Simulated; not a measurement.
## CaTiO3 (model cell, started as cubic perovskite with Ti in the octahedra), mode at q = (-0.5, -0.5, -0.5) of 208.2i cm⁻¹, pattern of space group no. 167: energy from the parent against largest atomic shift, fitted and tested on a withheld row

System: CaTiO3 (model cell, started as cubic perovskite with Ti in the octahedra), mode at q = (-0.5, -0.5, -0.5) of 208.2i cm⁻¹, pattern of space group no. 167, 2 Ca, 2 Ti and 6 O in the cell. Cell as run: a = 5.433, b = 5.433, c = 5.433 Å, angles 90.0, 60.0, 60.0°, 10 atoms. From the study “CaTiO3 (model cell, started as cubic perovskite with Ti in the octahedra): following an unstable mode”.

Method: DFT PBEsol, scalar-relativistic, plane waves, PAW; PAW set soft_1. Settings shared by all rows: cutoff 420 eV. Each path keeps the symmetry of its pattern, so a lower phase may lie along a pattern not tried. The starting cell was built on a prototype and not taken from a measurement, so the phase need not exist.

Results; the value marked ? is withheld:

| largest atomic shift (Å) | energy from the parent (meV/atom) |
| --- | --- |
| 0 | 0.0 |
| 0.04 | -1.2 |
| 0.08 | -4.8 |
| 0.14 | -13.8 |
| 0.22 | ? |
| 0.32 | -48.3 |
| 0.45 | -43.2 |
| 0.6 | 59.4 |

**Question.** Fit the rows given and predict the energy from the parent at largest atomic shift = 0.22 Å.

**Law.** Measured from the parent, where it is zero, the energy is expanded in even powers of the amplitude, as for a mode whose two signs are alike. In symbols, E = c2 u² + c4 u⁴ + c6 u⁶, with energy from the parent in meV/atom.

**Fit.** Least squares on 6 rows gives c2 = -752.692, c4 = 2812.11 and c6 = -730.537.

| largest atomic shift (Å) | computed | fit | computed − fit |
| --- | --- | --- | --- |
| 0.04 | -1.2 | -1.20 | 0.00 |
| 0.08 | -4.8 | -4.70 | -0.10 |
| 0.14 | -13.8 | -13.68 | -0.12 |
| 0.32 | -48.3 | -48.37 | 0.07 |
| 0.45 | -43.2 | -43.17 | -0.03 |
| 0.6 | 59.4 | 59.40 | 0.00 |

The quadratic term is negative, so the parent is unstable along this mode; the fit's minimum lies at u = 0.376 Å, 52.3 meV/atom down.

**Prediction.** At largest atomic shift = 0.22 Å the law predicts -29.93 meV/atom. The computed value is -30.1 meV/atom, 0.17 below the prediction (0.6 % of it). The row lies between fitted rows, so this is an interpolation. The miss is 2.4 times the rms residual of the fit, 0.07.

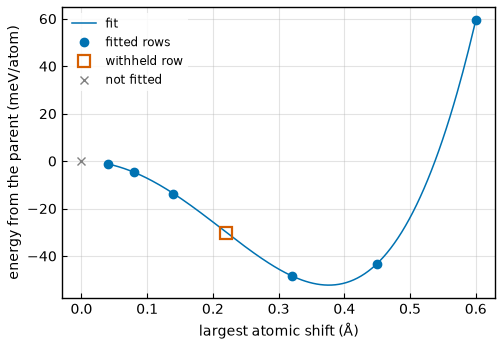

The rows, the fitted law and the withheld row.

Measured cost of this study's runs, whether or not they are used above (PBEsol, CaTiO3, cutoff 420 eV), all on 8 threads of Intel Xeon at 2.70GHz, shared host:

| run | atoms | k-mesh | q-mesh | runs | wall time |
| --- | --- | --- | --- | --- | --- |
| SCF | 5 | 6×6×6 | – | 1 | 0.92 s |
| cell relaxation | 5 | 8×8×8 | – | 2 | 3.1 to 4.8 s each |
| DFPT phonons | 5 | 8×8×8 | – | 1 | 43 s |
| DFPT phonons | 5 | 8×8×8 | 4×4×4 | 1 | 6.2 min |
| SCF | 10 | 8×8×8 | – | 16 | 2.6 to 6 s each |
| cell relaxation | 10 | 8×8×8 | – | 2 | 8.8 to 33 s each |
| DFPT phonons | 10 | 8×8×8 | – | 1 | 6.4 min |

[Hosts, paths, dates, database ids (printed as entryN), source tags and the programs' standing remarks are cut or masked in the printed files.]
